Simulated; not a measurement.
# The stack of silicene under Ga2Se2, upper layer turned by 180° between two gates

Aim: screening and gap of the neutral stack of silicene under Ga2Se2, upper layer turned by 180° between oppositely charged gates.

Calculated with an electronic-structure code; plane-wave DFT, PBEsol-D3(BJ), built-in PAW, in the first sound run; inputs show where later runs differ.

**1. The starting structure**

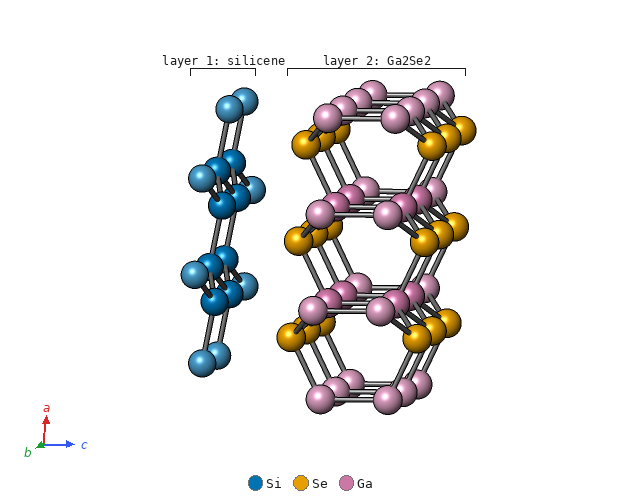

Start, viewed from the side, with the c axis across the page; silicon blue, selenium orange, gallium pink. 2×2×1 cells are drawn. Some periodic images of atoms are drawn too.

The cell holds 6 atoms: 2 Si, 2 Se and 2 Ga. Cell: a = 3.846 Å, b = 3.846 Å, c = 47.169 Å, α = 90.0°, β = 90.0°, γ = 120.0°. Regions: layer 1: silicene, 2 atoms (2 Si); layer 2: Ga2Se2, 4 atoms (2 Se and 2 Ga). Vacuum lies along c.

**2. Relaxation**

The starting cell is a guess, so the in-plane lattice and the atoms are relaxed first, with the slab cut off from its images along the normal.

Input file input.yaml:

```yaml
crystal:
  lattice:
    - [3.846, 0.0, 0.0]
    - [-1.923, 3.330733703, 0.0]
    - [0.0, 0.0, 47.169104974]
  atoms:
    - { symbol: Si, position: [0.6666666667, 0.3333333333, 0.4144662064] }
    - { symbol: Si, position: [0.3333333333, 0.6666666667, 0.4240063493] }
    - { symbol: Se, position: [0.0, 0.0, 0.4886673176] }
    - { symbol: Ga, position: [0.3333333333, 0.6666666667, 0.5112361683] }
    - { symbol: Ga, position: [0.3333333333, 0.6666666667, 0.5629649429] }
    - { symbol: Se, position: [0.0, 0.0, 0.5855337936] }
  periodic: [true, true, false]
kpoints:
  mp_grid: { grid: [12, 12, 1] }
hamiltonian:
  xc: pbesol
  dispersion: d3bj
scf:
  occupations: { method: fermi_dirac, width: 0.05 }
  convergence: { dr2_threshold: 1.0e-09 }
relax:
  f_tol: 0.004
  max_steps: 90
  cell: {}
output:
  write_potential: true
  write_density: true
  volumetric_format: npy
```

Launch:

```bash
$ dft run input.yaml --threads 4 --pin off --max-ram 12288MiB --backend cpu --events-out ev --progress --plain --runs-dir out
```

Numbers of over 12 decimals in the logs are rounded to 6 here.

Output:

```text
Warning: relax.cell: scf.convergence.dr2_threshold = 1e-9 eV is looser than the 1.83771418776e-10 eV advised for a relaxation that steers and ends on the stress (1e-10 eV for each atom of the cell: 6, times the square of relax.cell.stress_2d_tol = 0.05 N/m over 18.1 Å (the atoms' height at the walk's start and 5 Å past either face), 2.767e-2 GPa, over a crystal's default 0.05). What an SCF threshold leaves in a stress goes as its square root, and in the free energy as the threshold itself, and one threshold admits the most on a small cell: [figures from the program's tests cut] Set scf.convergence.dr2_threshold to 1.83771418776e-10 eV or tighter. [rest of the remark cut]
Engine: dft, x86_64-unknown-linux-gnu
Pseudopotentials: kind: paw
Pseudopotential: Si, paw, valence charge 4, recommended cutoff 420 eV (normal), Si.paw
Pseudopotential: Se, paw, valence charge 16, recommended cutoff 420 eV (normal), Se.paw
Pseudopotential: Ga, paw, valence charge 13, recommended cutoff 420 eV (normal), Ga.paw
Functional definition: PBEsol
  exchange = pbesol_x
  correlation = pbesol_c
Crystal: 6 atoms, lattice volume = 604.236 Å³
Basis set: ecut = 420 eV, 11773 PW (Γ), exchange–correlation on 54×54×640 points (8 copies of the dense FFT grid, shifted against one another)
Bands: 40, of which v1, the nominal top of the filled ones, is band 33 counted from 1 (32 counted from 0)
Symmetry: 6 space group operations
Space group: P3m1 (ITA 156), of the structure as read, at distance tolerance 8.5e-5 Å
k-points: 19 of 144 (time reversal used)
Non-local potential: Si, projectors of the file, l = 0: 2, l = 1: 2, l = 2: 2
Non-local potential: Se, projectors of the file, l = 0: 2, l = 1: 2, l = 2: 3, l = 3: 1
Non-local potential: Ga, projectors of the file, l = 0: 2, l = 1: 2, l = 2: 3, l = 3: 1
PAW form: soft (Blöchl's): semilocal exchange-correlation on the pseudo side does not see the compensation charge
PAW frozen core: Si, regenerated for the run's functional, and the local potential with it (the file was generated under x = pbe(κ = 0.804, μ = 0.219515), c = pbe(β = 0.066725))
PAW frozen core: Se, regenerated for the run's functional, and the local potential with it (the file was generated under x = pbe(κ = 0.804, μ = 0.219515), c = pbe(β = 0.066725))
PAW frozen core: Ga, regenerated for the run's functional, and the local potential with it (the file was generated under x = pbe(κ = 0.804, μ = 0.219515), c = pbe(β = 0.066725))
PAW one-centre angular grid: Si, 110 points (default); XC on 64 Gauss nodes
PAW one-centre angular grid: Se, 590 points (default); XC on 64 Gauss nodes
PAW one-centre angular grid: Ga, 590 points (default); XC on 64 Gauss nodes
Initial density: superposition of atomic densities (neutral atoms: chi_scale 0, normalization atom), corrected by the library's trained network
Initial wavefunctions: pseudopotential atomic-orbital guess
Functional: x = pbesol(κ = 0.804, μ = 0.123457), c = pbesol(β = 0.046)
SCF iter   1: F=—  HF=-19579.910751 eV  |F-HF|=—  |Δ(HF+E_count)|=         —  Δρ=1.61e-3  dr2=3.03e-2  ethr=1.77e-3  ⟨swp⟩=13.5  Hψ=4546  notcnv=0  defer=1
preconditioner: auto → LDOS  [metal: Δε(μ)=0.045 eV  Ē_g=12.705 eV  σ=0.050 eV  W_gap=0.22  n_scr=28 (ndim 8)  ℏωp=10.2 eV  f_vac=0.746  D(μ)=0.26/eV (n_scr^D=4)  β→1.0]
SCF iter   2: F=—  HF=-19579.937796 eV  |F-HF|=—  |Δ(HF+E_count)|=   2.70e-2  Δρ=2.07e-3  dr2=2.01e-1  ethr=4.59e-5  ⟨swp⟩=4.1  Hψ=2117  notcnv=0  defer=29
SCF iter   3: F=—  HF=-19579.928672 eV  |F-HF|=—  |Δ(HF+E_count)|=   9.12e-3  Δρ=1.41e-3  dr2=1.90e-1  ethr=4.59e-5  ⟨swp⟩=4.4  Hψ=1611  notcnv=0  defer=29
SCF iter   4: F=—  HF=-19579.912804 eV  |F-HF|=—  |Δ(HF+E_count)|=   1.59e-2  Δρ=7.49e-4  dr2=4.76e-2  ethr=4.59e-5  ⟨swp⟩=2.8  Hψ=1162  notcnv=0  defer=34
SCF iter   5: F=—  HF=-19579.907074 eV  |F-HF|=—  |Δ(HF+E_count)|=   5.73e-3  Δρ=1.70e-4  dr2=2.39e-3  ethr=4.59e-5  ⟨swp⟩=2.6  Hψ=1110  notcnv=0  defer=34
SCF iter   6: F=—  HF=-19579.906852 eV  |F-HF|=—  |Δ(HF+E_count)|=   2.22e-4  Δρ=4.57e-5  dr2=2.76e-5  ethr=3.62e-6  ⟨swp⟩=2.6  Hψ=1069  notcnv=0  defer=34
SCF iter   7: F=—  HF=-19579.906866 eV  |F-HF|=—  |Δ(HF+E_count)|=   1.45e-5  Δρ=1.83e-5  dr2=2.64e-6  ethr=4.19e-8  ⟨swp⟩=3.5  Hψ=1702  notcnv=0  defer=35
SCF iter   8: F=—  HF=-19579.906903 eV  |F-HF|=—  |Δ(HF+E_count)|=   3.69e-5  Δρ=5.28e-6  dr2=2.83e-7  ethr=4.00e-9  ⟨swp⟩=3.0  Hψ=1579  notcnv=0  defer=35
SCF iter   9: F=—  HF=-19579.906903 eV  |F-HF|=—  |Δ(HF+E_count)|=   1.49e-7  Δρ=1.98e-6  dr2=2.27e-8  ethr=4.29e-10  ⟨swp⟩=2.7  Hψ=1365  notcnv=0  defer=35
SCF iter  10: F=—  HF=-19579.906903 eV  |F-HF|=—  |Δ(HF+E_count)|=   4.66e-8  Δρ=7.66e-7  dr2=3.42e-9  ethr=3.44e-11  ⟨swp⟩=2.9  Hψ=1649  notcnv=0  defer=35
SCF iter  11: F=-19579.906903 eV  HF=-19579.906903 eV  |F-HF|=5.36e-9  |Δ(HF+E_count)|=   1.03e-8  Δρ=2.26e-7  dr2=3.25e-10  ethr=1.52e-12  ⟨swp⟩=10.8  Hψ=5596  notcnv=0
SCF 1 converged in 11 iterations: F = -19579.906903 eV  dr2 = 3.25e-10
  greatest PAW one-centre occupation: 1.000 electrons in one spin orbital (limit 2), on the Se atom at site 2 (counted from 0), in its partial waves of l = 2
relax step   1: F+E_penalty+E_count = -19579.90690335 eV  Δ(F+E_penalty+E_count) = +0.000e0 eV  max|allowed force component| = 4.704e-1 eV/Å  Δτ_max = 0.0000 Å  P = -2.621 N/m  Ω = 604.236 Å³  fix = [c, alpha, beta]  reactions: c -0.000 N/m  (11 SCF iters, accepted)
Crystal: 6 atoms, lattice volume = 583.597 Å³
Basis set: ecut = 420 eV, 11413 PW (Γ), exchange–correlation on 54×54×640 points (8 copies of the dense FFT grid, shifted against one another)
Initial density: handed on by an earlier stage of this run
Initial wavefunctions: those handed on with the density
iter 1 solved again at ethr=2.06e-4 eV; its pass at ethr=3.10e-3 eV (dr2=1.36e-1 eV) is discarded
SCF iter   1: F=—  HF=-19579.997880 eV  |F-HF|=—  |Δ(HF+E_count)|=         —  Δρ=4.47e-3  dr2=1.46e-1  ethr=2.06e-4  ⟨swp⟩=2.5  Hψ=5102  notcnv=0
preconditioner: auto → LDOS  [metal: Δε(μ)=0.038 eV  Ē_g=12.733 eV  σ=0.050 eV  W_gap=0.19  n_scr=28 (ndim 8)  ℏωp=10.4 eV  f_vac=0.747  D(μ)=0.27/eV (n_scr^D=4)  β→1.0]
SCF iter   2: F=—  HF=-19580.033883 eV  |F-HF|=—  |Δ(HF+E_count)|=   3.60e-2  Δρ=3.02e-3  dr2=3.76e-1  ethr=2.06e-4  ⟨swp⟩=5.5  Hψ=1719  notcnv=0  recentre
SCF iter   3: F=—  HF=-19579.973070 eV  |F-HF|=—  |Δ(HF+E_count)|=   6.08e-2  Δρ=1.73e-3  dr2=5.12e-2  ethr=2.06e-4  ⟨swp⟩=4.4  Hψ=1756  notcnv=0  defer=33
SCF iter   4: F=—  HF=-19579.965400 eV  |F-HF|=—  |Δ(HF+E_count)|=   7.67e-3  Δρ=3.85e-4  dr2=7.08e-3  ethr=7.76e-5  ⟨swp⟩=2.8  Hψ=1006  notcnv=0  defer=33
[...]
SCF iter   9: F=—  HF=-19579.991255 eV  |F-HF|=—  |Δ(HF+E_count)|=   2.20e-7  Δρ=3.61e-6  dr2=4.83e-8  ethr=1.10e-9  ⟨swp⟩=2.7  Hψ=1294  notcnv=0  defer=34
SCF iter  10: F=—  HF=-19579.991255 eV  |F-HF|=—  |Δ(HF+E_count)|=   9.85e-8  Δρ=1.16e-6  dr2=5.16e-9  ethr=7.31e-11  ⟨swp⟩=3.1  Hψ=1492  notcnv=0  defer=34
SCF iter  11: F=-19579.991255 eV  HF=-19579.991255 eV  |F-HF|=4.89e-9  |Δ(HF+E_count)|=   2.12e-8  Δρ=4.05e-7  dr2=8.19e-10  ethr=1.52e-12  ⟨swp⟩=11.4  Hψ=5641  notcnv=0
SCF 3 converged in 11 iterations: F = -19579.991255 eV  dr2 = 8.19e-10
relax step   3: F+E_penalty+E_count = -19579.99125545 eV  Δ(F+E_penalty+E_count) = -2.628e-2 eV  max|allowed force component| = 1.957e-1 eV/Å  Δτ_max = 0.1928 Å  P = -0.974 N/m  Ω = 582.541 Å³  energy of the carried Pulay correction = +8.940e-4 eV  fix = [c, alpha, beta]  reactions: c -0.000 N/m  (11 SCF iters, accepted)
[...]
relax step   4: F+E_penalty+E_count = -19579.99653956 eV  Δ(F+E_penalty+E_count) = -5.284e-3 eV  max|allowed force component| = 1.707e-1 eV/Å  Δτ_max = 0.0168 Å  P = -0.630 N/m  Ω = 579.468 Å³  energy of the carried Pulay correction = +1.023e-3 eV  fix = [c, alpha, beta]  reactions: c -0.000 N/m  (9 SCF iters, accepted)
[...]
relax step   5: F+E_penalty+E_count = -19580.00061476 eV  Δ(F+E_penalty+E_count) = -4.075e-3 eV  max|allowed force component| = 8.904e-2 eV/Å  Δτ_max = 0.0618 Å  P = -0.245 N/m  Ω = 579.136 Å³  energy of the carried Pulay correction = +1.037e-3 eV  fix = [c, alpha, beta]  reactions: c -0.000 N/m  (10 SCF iters, accepted)
[...]
relax step   6: F+E_penalty+E_count = -19580.00255855 eV  Δ(F+E_penalty+E_count) = -1.944e-3 eV  max|allowed force component| = 5.343e-3 eV/Å  Δτ_max = 0.0139 Å  P = +0.003 N/m  Ω = 577.204 Å³  energy of the carried Pulay correction = +1.119e-3 eV  fix = [c, alpha, beta]  reactions: c +0.000 N/m  (9 SCF iters, accepted)
[...]
relax step   7: F+E_penalty+E_count = -19580.00256225 eV  Δ(F+E_penalty+E_count) = -3.700e-6 eV  max|allowed force component| = 1.147e-3 eV/Å  Δτ_max = 0.0006 Å  P = -0.000 N/m  Ω = 577.168 Å³  energy of the carried Pulay correction = +1.121e-3 eV  fix = [c, alpha, beta]  reactions: c -0.000 N/m  (6 SCF iters, accepted)
Initial wavefunctions: pseudopotential atomic-orbital guess (no wavefunctions were taken with the density)
iter 1 solved again at ethr=2.72e-7 eV; its pass at ethr=3.10e-3 eV (dr2=1.80e-4 eV) is discarded
SCF iter   1: F=—  HF=-19580.001508 eV  |F-HF|=—  |Δ(HF+E_count)|=         —  Δρ=1.99e-5  dr2=5.90e-7  ethr=2.72e-7  ⟨swp⟩=5.3  Hψ=7264  notcnv=0
SCF iter   2: F=—  HF=-19580.001557 eV  |F-HF|=—  |Δ(HF+E_count)|=   4.84e-5  Δρ=1.41e-5  dr2=6.33e-7  ethr=8.94e-10  ⟨swp⟩=4.4  Hψ=2271  notcnv=0
SCF iter   3: F=—  HF=-19580.001556 eV  |F-HF|=—  |Δ(HF+E_count)|=   6.15e-7  Δρ=7.65e-6  dr2=5.88e-7  ethr=8.94e-10  ⟨swp⟩=2.0  Hψ=1396  notcnv=0
SCF iter   4: F=—  HF=-19580.001556 eV  |F-HF|=—  |Δ(HF+E_count)|=   1.92e-7  Δρ=3.50e-6  dr2=5.69e-7  ethr=8.91e-10  ⟨swp⟩=2.4  Hψ=1207  notcnv=0
SCF iter   5: F=—  HF=-19580.001556 eV  |F-HF|=—  |Δ(HF+E_count)|=   8.48e-8  Δρ=8.18e-7  dr2=2.61e-8  ethr=8.62e-10  ⟨swp⟩=2.7  Hψ=1167  notcnv=0
SCF iter   6: F=—  HF=-19580.001556 eV  |F-HF|=—  |Δ(HF+E_count)|=   4.15e-9  Δρ=3.06e-7  dr2=3.28e-9  ethr=3.95e-11  ⟨swp⟩=2.8  Hψ=1543  notcnv=0
SCF iter   7: F=-19580.001556 eV  HF=-19580.001556 eV  |F-HF|=3.17e-10  |Δ(HF+E_count)|=  4.04e-10  Δρ=9.22e-8  dr2=5.58e-11  ethr=1.52e-12  ⟨swp⟩=11.8  Hψ=6207  notcnv=0
SCF 8 converged in 7 iterations: F = -19580.001556 eV  dr2 = 5.58e-11
relax step   8: F+E_penalty+E_count = -19580.00155578 eV  Δ(F+E_penalty+E_count) = +1.006e-3 eV  max|allowed force component| = 1.122e-3 eV/Å  Δτ_max = 0.0000 Å  P = -0.005 N/m  Ω = 577.168 Å³  fix = [c, alpha, beta]  reactions: c -0.000 N/m  stress off target by 5.36e-3 N/m on what of the cell is left free  SCF on the basis re-selected at this cell (its energy is not comparable with the rows above)  (7 SCF iters)
basis re-selected at this cell: Δ(F+E_penalty+E_count) = +1.006e-3 eV, ΔP = -0.005 N/m vs the last step (what re-selecting the basis moved, of the pressure what is left beyond the Pulay correction that the steps carried, after the strain that the cell walked since its last selection, with what the two solves' SCF thresholds leave and, on support functions, any second-order correction that the steps lacked; it is no m [...]
WARN: The input density's exchange-correlation potential varies sharply where the density is thin. Do not read a vacuum level from v_tot or v_xc, or from such a field of the output density. On a cell that repeats whose density bears no net charge and no dipole along the vacuum's axis use v_es (v_loc + v_h of the components); under efield.dipole_correction with no amplitude use v_es + v_field, which holds any external [...]
SCF converged after 7 iterations
Free energy (F): -19580.001556 eV
Harris-Foulkes:  -19580.001556 eV  (|F-HF|=3.17e-10)
Internal energy: -19579.999661 eV  (E = F + TS)
E sigma→0 (E₀):  -19580.000608 eV
Entropy (-TS):   -0.001895 eV (-0.316 meV/atom)
Fermi energy:    -4.821422 eV
--- Per-component energies (eV) ---
  E_band       = -1731.064263
  E_kinetic    = 547.640022
  E_local      = -293647.071625  (includes V_loc(G=0)·N_el)
  E_nonlocal   = -280.723521
  E_hartree    = 146221.839008
  E_xc         = -451.964223
  E_vxc        = -404.386510  (∫ρ·V_xc dr)
  E_paw        = -8631.530004  (= ΣΔE_a)
  E_vpaw       = -390.198407  (= ΣTr[D̂ρ^β])
  E_aug_tail   = -0.001378  (compensation charges beyond the density's cutoff)
  E_ewald      = 136659.409702
  E_disp       = -1.403619  (pairwise vdW)
  E_core_change = 3.805978  (= ΣΔE_core)
  E_smearing   = -0.001895  (= −TS)
  E_closure    = -0.000000  (closes the sum)
  Σ components = -19580.001556   (vs F -19580.001556, Δ=0.00e0)
--- Forces (eV/Å), atoms counted from 1 ---
  atom   1  Si     0.00000000     0.00000000    -0.00014422
  atom   2  Si     0.00000000    -0.00000000     0.00018925
  atom   3  Se     0.00000000    -0.00000000     0.00066229
  atom   4  Ga     0.00000000     0.00000000    -0.00104976
  atom   5  Ga     0.00000000     0.00000000    -0.00077888
  atom   6  Se     0.00000000    -0.00000000     0.00112190
  max |Σ_I F_I| component: 5.79e-7 eV/Å
--- 2D stress c σ (N/m, compression-positive) ---
       -0.005360       0.000000      -0.000000
       -0.000000      -0.005360      -0.000000
       -0.000000      -0.000000      -0.000000
  P = ½ c Tr σ = -0.0054 N/m
--- Band table (eV; the first three rows and the last of 19) ---
  k-point 0: bands = [... 29 lower, -6.3584, -5.7068, -5.4539, -5.4539, -3.8747, -3.0278, -1.8519, -1.4081, ... 3 higher]
  k-point 1: bands = [... 29 lower, -6.4688, -6.0951, -5.6439, -5.6134, -3.4074, -2.5861, -1.7659, -1.5555, ... 3 higher]
  k-point 2: bands = [... 29 lower, -6.9433, -6.7431, -5.9744, -5.6761, -2.8301, -2.6430, -2.1731, -1.5971, ... 3 higher]
  k-point 18: bands = [... 29 lower, -8.0016, -7.5480, -7.2978, -4.8384, -4.8044, -3.2873, -2.2140, -1.5155, ... 3 higher]
  the weakly bound empty levels are not read free of the cell's end (no_gap_told)
--- Relaxed structure (7 steps of the walk, 7 accepted, 1 SCFs on fresh bases) ---
  F+E_penalty+E_count = -19580.00155578 eV   max|allowed force component| = 1.122e-3 eV/Å   (the final SCF, on the basis selected at the relaxed cell)
  cell:  # Å, volume = 577.1677 Å³
    - [3.758866, -3.2245951162165165e-18, 0]
    - [-1.879433, 3.255274, 0]
    - [0, 0, 47.169104974]
  atoms:
    - { symbol: Si, position: [0.666667, 0.333333, 0.413244] }
    - { symbol: Si, position: [0.333333, 0.666667, 0.425594] }
    - { symbol: Se, position: [-1.5052979258881597e-17, -3.0839528462168923e-17, 0.486672] }
    - { symbol: Ga, position: [0.333333, 0.666667, 0.511419] }
    - { symbol: Ga, position: [0.333333, 0.666667, 0.562704] }
    - { symbol: Se, position: [-1.0010488885753581e-17, -3.083952846216892e-17, 0.587242] }
```

The job ended after 2 min (4 threads of Intel Xeon Platinum 8259CL at 2.50GHz (Skylake/Cascade Lake), shared host; peak memory 1.2 GiB; 7.3 min of CPU time).

The steps of the relaxation:

```csv
step,energy less that of the first step (eV),largest force component (eV/Å),volume (Å³)
1,0.0000,0.4704,604.24
2,-0.0581,0.3473,583.60
3,-0.0844,0.1957,582.54
4,-0.0896,0.1707,579.47
5,-0.0937,0.0890,579.14
6,-0.0957,0.0053,577.20
7,-0.0957,0.0011,577.17
8*,-0.0947,0.0011,577.17
```

Relaxation steps marked * repeat the geometry before them on a plane-wave basis chosen anew for their cell, so energy and pressure can jump there.

Forces are held to the 6 operations that the run works with; a distortion that breaks them can't arise in this run.

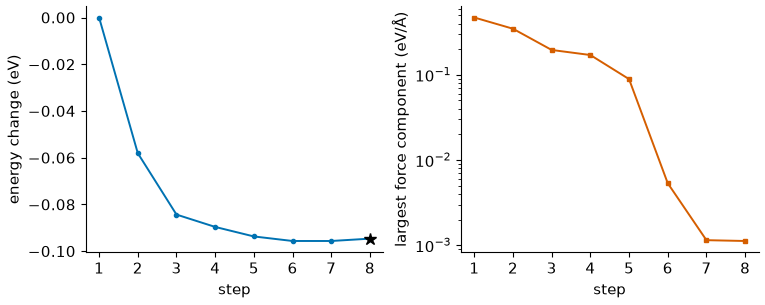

Energy and largest force along the relaxation. Stars mark steps on a basis chosen anew.

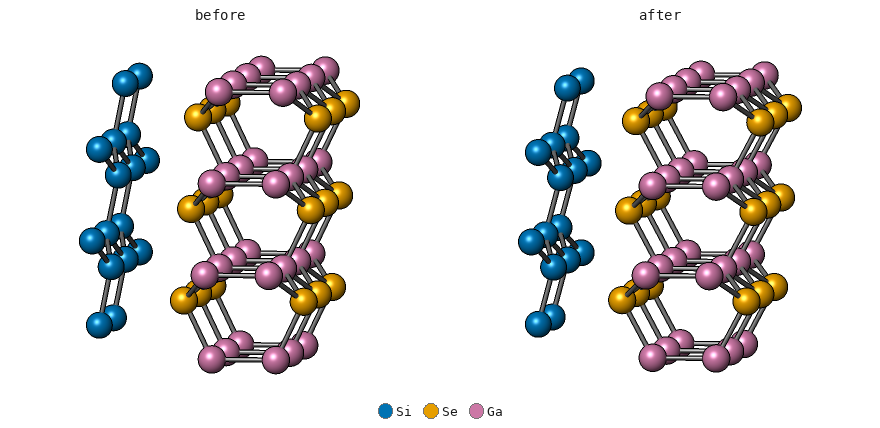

Before and after, at one scale.

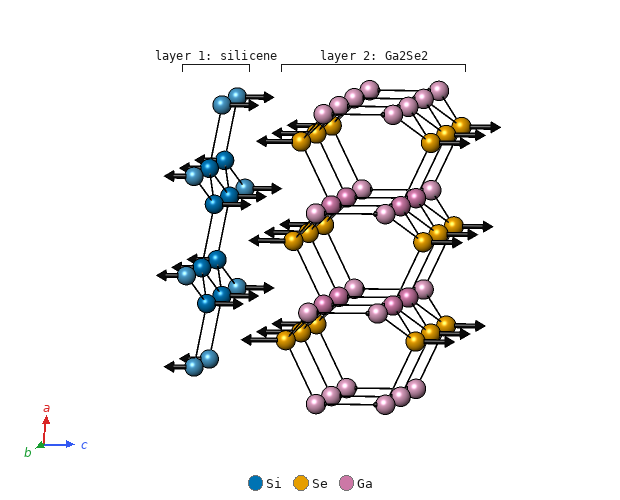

Displacements in the relaxation, exaggerated, measured against the changing cell; the longest in the cell stands for 0.09 Å. 2×2×1 cells are drawn. Some periodic images of atoms are drawn too.

```csv
cell as run,before,after,change
a (Å),3.846,3.759,-2.3 %
b (Å),3.846,3.759,-2.3 %
```

The atoms that moved most (Å, along periodic axes as changes of fractional coordinates times the final cell, across vacuum about the mean position):

```csv
atom,dx,dy,dz,length
Se3,0.000,0.000,-0.094,0.094
Se6,0.000,0.000,0.081,0.081
Si2,0.000,0.000,0.075,0.075
Si1,0.000,0.000,-0.058,0.058
Ga5,0.000,0.000,-0.012,0.012
Ga4,0.000,0.000,0.009,0.009
```

The relaxed structure:

```cif
data_structure
_symmetry_space_group_name_H-M 'P 1'
_symmetry_Int_Tables_number 1
_cell_length_a 3.7589
_cell_length_b 3.7589
_cell_length_c 47.1691
_cell_angle_alpha 90.000
_cell_angle_beta 90.000
_cell_angle_gamma 120.000
_cell_volume 577.17
loop_
_atom_site_label
_atom_site_type_symbol
_atom_site_fract_x
_atom_site_fract_y
_atom_site_fract_z
_atom_site_occupancy
Si1 Si 0.66667 0.33333 0.41324 1
Si2 Si 0.33333 0.66667 0.42559 1
Se3 Se 0.00000 0.00000 0.48667 1
Ga4 Ga 0.33333 0.66667 0.51142 1
Ga5 Ga 0.33333 0.66667 0.56270 1
Se6 Se 0.00000 0.00000 0.58724 1
```

Numbers from this step:

```
energy at zero smearing : -19580.0006 eV
```

The lattice constant a goes from 3.846 to 3.759 Å.

(Continued in part 2 of 3.)

[Logs are printed without paths, hosts, clocks, repeated set-up lines and the standing remarks that a program may print on its own settings, such as how far it seeks lower states.]

[Hosts, paths, dates, database ids (printed as entryN), source tags and the programs' standing remarks are cut or masked in the printed files.]

[Maps of the electrostatic potential energy from the program leave out the sawtooth potential of an applied field or a dipole correction, so their vacuum need not be flat; planar profiles and work functions include it.]
